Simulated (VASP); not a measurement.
# Pt(111): slab energy plus 5.6 eV a layer against layers, fitted and tested on a withheld row

System: Pt(111), 14 Pt in the cell. From the study “How thick must a slab of Pt(111) be?”.

Method: a metal face over its thickness, PBE; plane waves and PAW (VASP 6.6.1). A straight line through the slab energies from 7 to 12 layers gives a surface energy of 1.48 J/m² for Pt(111); with one or two rows fewer at either end it runs from 1.46 to 1.49. Its slope differs from the bulk run's energy by 1.1 meV a layer, and the value counted from the bulk run goes from 1.46 J/m² at 4 layers to 1.49 at 12. Over the series the work function lies between 5.67 and 5.74 eV, and the top spacing changes by +0.6 to +1.2 %. Slabs of more than 12 layers ran with LREAL = Auto and the others without, so they are kept out of the line.

Symmetric slabs, all atoms free; energies from the ends of the relaxations.

Results; the value marked ? is withheld:

| layers | slab energy plus 5.6 eV a layer (eV) |
| --- | --- |
| 4 | -0.760 |
| 5 | -1.217 |
| 6 | -1.748 |
| 7 | -2.239 |
| 8 | -2.731 |
| 9 | -3.244 |
| 10 | -3.732 |
| 11 | -4.230 |
| 12 | ? |
| 14 | -5.748 |

Q: Choose a law, fit it, and give the withheld slab energy plus 5.6 eV a layer (layers = 12).

**Law.** Once the two faces no longer feel each other, each further layer adds one bulk energy, so the slab's energy is a straight line in the number of layers N. Only rows from 6 layers up that share one LREAL setting are used. In symbols, E = c0 + c1 N, with slab energy plus 5.6 eV a layer in eV.

**Fit.** Least squares on 6 rows: the means are 8.5 for N and -2.98733 for the value; the sums about the means are Sxx = 17.5 and Sxy = -8.701. So c1 = Sxy/Sxx = -0.4972 and c0 = -2.98733 − c1 × 8.5 = 1.23887.

| layers | N | computed | fit | computed − fit |
| --- | --- | --- | --- | --- |
| 6 | 6 | -1.748 | -1.7443 | -0.0037 |
| 7 | 7 | -2.239 | -2.2415 | 0.0025 |
| 8 | 8 | -2.731 | -2.7387 | 0.0077 |
| 9 | 9 | -3.244 | -3.2359 | -0.0081 |
| 10 | 10 | -3.732 | -3.7331 | 0.0011 |
| 11 | 11 | -4.230 | -4.2303 | 0.0003 |

The intercept holds both faces: γ = c0 / 2A = 1.239 eV / (2 × 6.816 Å²) × 16.02 = 1.46 J/m². The slope, less the constant added for each layer, is the energy of a bulk-like layer on this mesh.

**Prediction.** At layers = 12, N = 12, so the law predicts -4.7275 eV. The computed value is -4.737 eV, 0.0095 below the prediction (0.2 % of it). The row lies beyond the fitted rows, so this is an extrapolation. The miss is 1.9 times the rms residual of the fit, 0.0049.

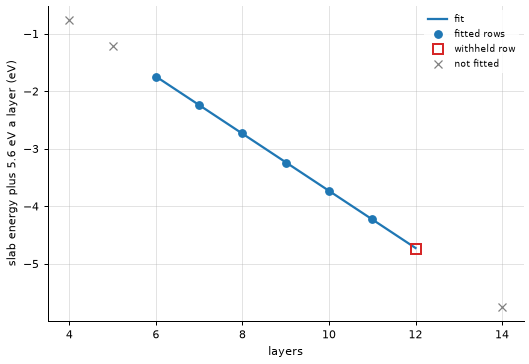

The rows, the fitted law and the withheld row.

Wall times in the study that this comes from, which may hold more runs than are used here (VASP, PBE, Pt), all on 4 MPI ranks of AMD EPYC 9R45 (Zen 5), shared host:

| run | atoms | k-mesh | cutoff | runs | wall time |
| --- | --- | --- | --- | --- | --- |
| cell relaxation | 1 | 17×17×17 | 420 eV | 1 | 10 s |
| SCF | 1 to 14 | 15×15×1 to 20×20×20 | 320 eV | 11 | 3 s to 1.9 min each |
| relaxation of atoms | 4 to 14 | 15×15×1 | 320 eV | 10 | 13 s to 5.7 min each |

[Hosts, paths, dates, database ids (printed as entryN), source tags and the programs' standing remarks are cut or masked in the printed files.]

[Runs that stopped without an error message from VASP are left out.]

[In band tables of VASP the shares of atoms and orbitals are scaled to a sum of 1 inside the atoms' spheres.]
